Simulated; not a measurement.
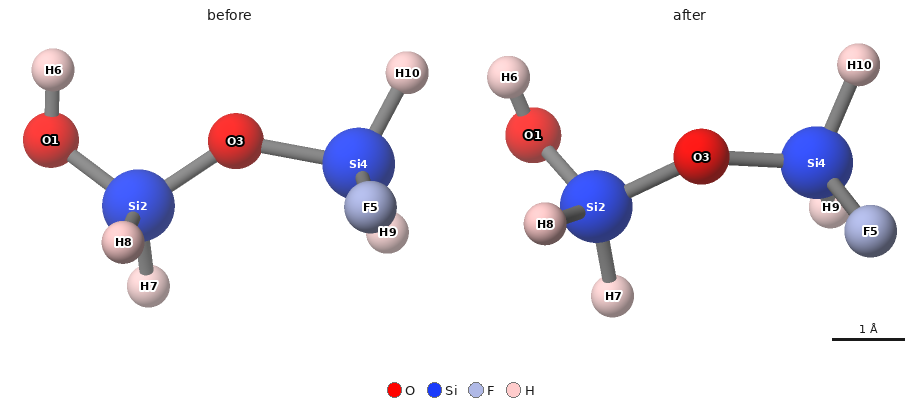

The structure of Si₂H₅O₂F (coarse preliminary run) before (left) and after (right) a relaxation, at one scale.

Style: ball-and-stick. Shown face on.

The start comes from a force field.

Level of theory: RKS PBE-D4/def2-SVP.

The input:
```yaml
crystal:
  periodic: [false, false, false]
  atoms:
    - {symbol: O, position_ang: [-2.447000, -0.617900, -0.489600]}
    - {symbol: Si, position_ang: [-1.018200, -0.801400, 0.199700]}
    - {symbol: O, position_ang: [-0.034200, 0.400500, -0.315100]}
    - {symbol: Si, position_ang: [1.675700, 0.776000, -0.152900]}
    - {symbol: F, position_ang: [1.936900, 0.939400, 1.389100]}
    - {symbol: H, position_ang: [-2.768800, 0.368600, -0.586200]}
    - {symbol: H, position_ang: [-0.451200, -2.113200, -0.201100]}
    - {symbol: H, position_ang: [-1.139400, -0.722400, 1.661200]}
    - {symbol: H, position_ang: [2.433900, -0.314400, -0.663400]}
    - {symbol: H, position_ang: [1.895400, 2.033700, -0.838700]}
basis:
  gaussian: {orbitals: def2-SVP}
hamiltonian: {xc: pbe, dispersion: d4}
relax: {f_tol: 0.03, max_steps: 200}
```

What changed between the two?

The atom that moves furthest after the best rigid fit is F5 (0.74 Å). By element the largest moves are F 0.74 Å, O 0.63 Å, H 0.60 Å, Si 0.17 Å. Among the contacts that change: O3–Si4 1.758 → 1.659 Å, Si4–H9 1.423 → 1.500 Å, O1–Si2 1.597 → 1.670 Å, O1–H6 1.042 → 0.973 Å. Among the angles between lasting bonds that change: Si2–O3–Si4 135.5° → 140.8°, O1–Si2–H7 109.1° → 105.2°, O3–Si4–F5 105.9° → 109.0°. Among other motions, groups turn about Si2–O3 by about 70°, O3–Si4 by about 35°, O1–Si2 by about 30°. After 17 accepted moves (18 points after the start) the energy has fallen by 13.0 kcal/mol. The largest force component goes from 3.7 to 0.0081 eV/Å. The line search rejected the trial step at point 9 of the run, counted from 0. The forces were under the threshold at step 8 (counted from 0), but the run went on from there.

Cost: a run of the calculation behind this (10 atoms in its input) took 20 s of wall time on 4 threads of Arm Neoverse V1. The command was `dft run in.yaml --threads 4 --pin off --events-out ev --progress --plain --max-ram 10444MiB`. The host was shared, so the time is rough. The program was a development build.
